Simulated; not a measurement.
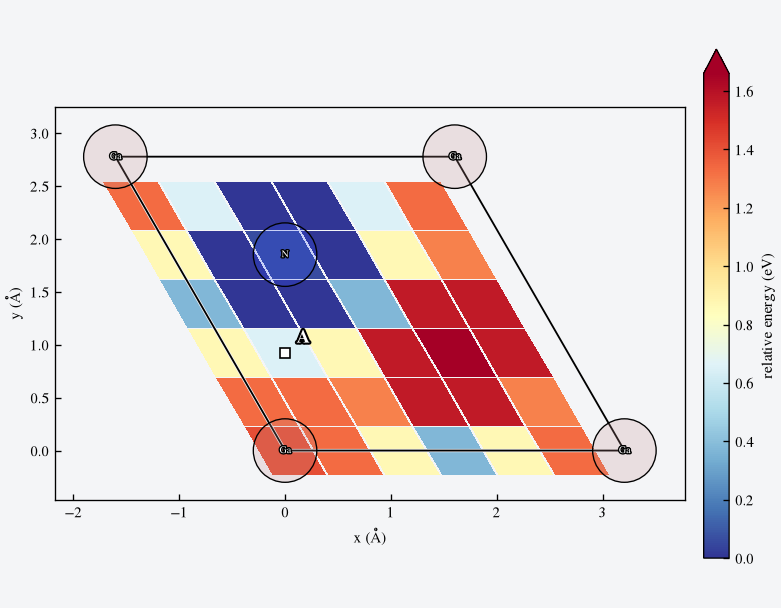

O on a two-dimensional sheet of GaN of the honeycomb type (8 atoms of substrate and one adsorbate in a 2 × 2 cell). 
- O is moved over the surface cell; relaxed at each place: the height of the adsorbate's atoms; substrate rigid; the origin of the map has the adsorbate above Ga1.
- Places are given modulo a cell vector. The map is drawn in real space over the plane of the surface.
- The grid has 6 × 6 points; 10 points were computed and 26 follow by symmetry.
- Places are given in fractions of the 1 × 1 surface cell.
- Energies are in eV, from the lowest grid point.
- Energies and slopes of some neighbouring points disagree (a jump in structure or state, or too coarse a mesh). The magnetic moment jumps between some neighbouring points.
- Theory: DFT PBE+D3(BJ), scalar-relativistic, plane waves, PAW. Settings: cutoff 420 eV, k-mesh 6×6×1, gaussian smearing 0.05 eV, spin-polarised.

In the figure: one coloured cell a grid point, labelled circles for the atoms of the top layer, the outline of one cell of the plane, one colour for all values above the top of the scale, the point A.

> Which way does the force act at A, and how strong is it?

A, at (1/6, 2/6) of the cell vectors, is not a stationary point. The computed force is 2.9 eV/Å in the plane, pointing up in the picture (components 0.0 and 2.9 eV/Å).

PAW datasets: the set soft_1.

The run behind this (9 atoms in its input) took 43 min on 2 threads of Arm Neoverse V2. Command: `dft run input.yaml --threads 2 --pin off --max-ram 6144MiB --backend cpu --events-out ev --progress --plain --runs-dir out`. The host was shared with other jobs. The program was a development build.
